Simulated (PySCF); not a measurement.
## Electronic structure of AlH₂NO in real space

Input file:

```
import pyscf.grad
from pyscf import gto, dft

system = gto.M(
    atom='mol.xyz',
    charge=0,
    verbose=3,
    max_memory=3720,
    basis='def2-tzvpd',
)

calc0 = dft.RKS(system, xc='pbe0')
calc0 = calc0.density_fit(auxbasis='def2-universal-jkfit')
calc0.conv_tol = 1e-09
calc0.grids.level = 3
calc0.max_cycle = 100
calc0.kernel()
if not calc0.converged:
    calc0 = calc0.newton().run(calc0.mo_coeff, calc0.mo_occ)

etot = calc0.e_tot
print('Final energy', etot)
grad = calc0.Gradients().kernel()
dip = calc0.dip_moment()
pop, q = calc0.mulliken_pop()
```

Command:

```sh
OMP_NUM_THREADS=2 python run.py
```

Geometry: PBE0-D4/def2-SVP.

Method: Gaussian-basis quantum chemistry of an isolated molecule with PySCF, energy and nuclear gradient, functional PBE0 in PySCF.

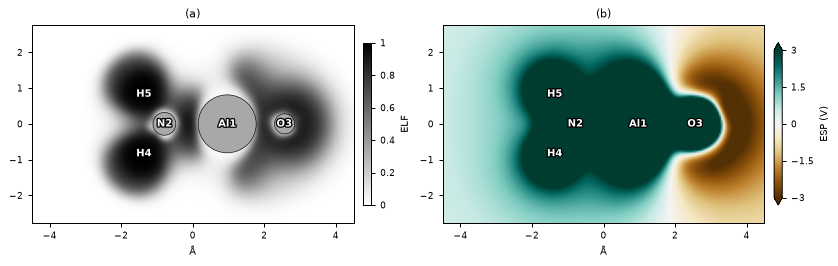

Figure 1. (a) ELF; (b) molecular electrostatic potential on the molecular plane. Grey discs cover the atomic cores in the ELF map.

Q: Describe what can be read from this map.

A:
- The plane passes through Al, N, O and H nuclei.
- Al–O (1.60 Å): the ELF peaks at about 0.80 in the valence shell of O, 0.6 Å from its nucleus, and is about 0.40 at the midpoint.
- Al–N (1.76 Å): the ELF peaks at about 0.90 in the valence shell of N, 0.7 Å from its nucleus, and is about 0.60 at the midpoint.
- N–H (1.01 Å): the ELF climbs to about 1 towards the hydrogen, as it does in any bond to H (a covalent bond by its length).
- The ELF also peaks beside O3, away from the bonds: lone-pair regions.
- In this plane, outside the dense part of the molecule, the potential is most negative (−3.3 V) near O3.

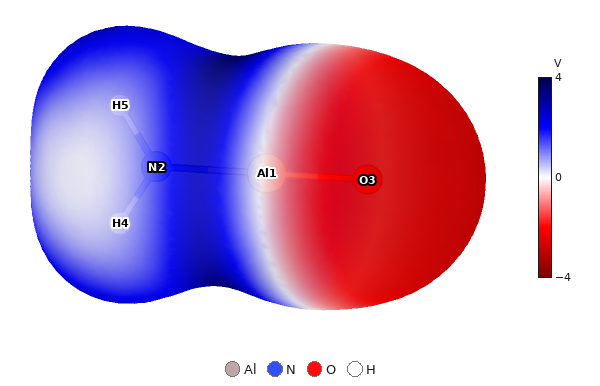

Figure 2. The electrostatic potential painted on the density surface at 0.002 e/bohr³, seen at a tilt; red is negative and blue positive.

Q: Where is the surface potential most negative and most positive?

A: The most negative region (about −2.8 V) lies over O3, the most positive (about +3.7 V) over Al1. O3 is a likely acceptor of a hydrogen bond.

Q: How polar is the molecule by this calculation?

A: Its dipole moment is 6.14 D.

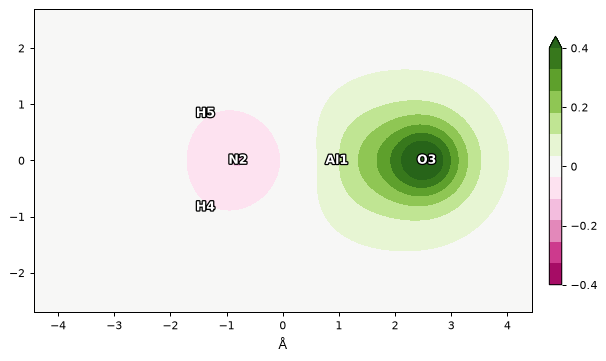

Figure 3. The HOMO on a plane 0.8 Å above the molecular plane (values in Å⁻³ᐟ²; the overall sign is arbitrary).

Q: Where does this orbital lie, and at what energy?

A: By Hirshfeld shares it lies mainly on O3 (about 80 %) and Al1 (about 20 %); it changes sign across the molecular plane (π type). Its energy is −7.25 eV.

Cost: the PySCF run behind this (5 atoms in its input) needed 11 s of wall time on 2 threads of Intel Xeon Platinum 8488C (Sapphire Rapids). The host was shared with other jobs.
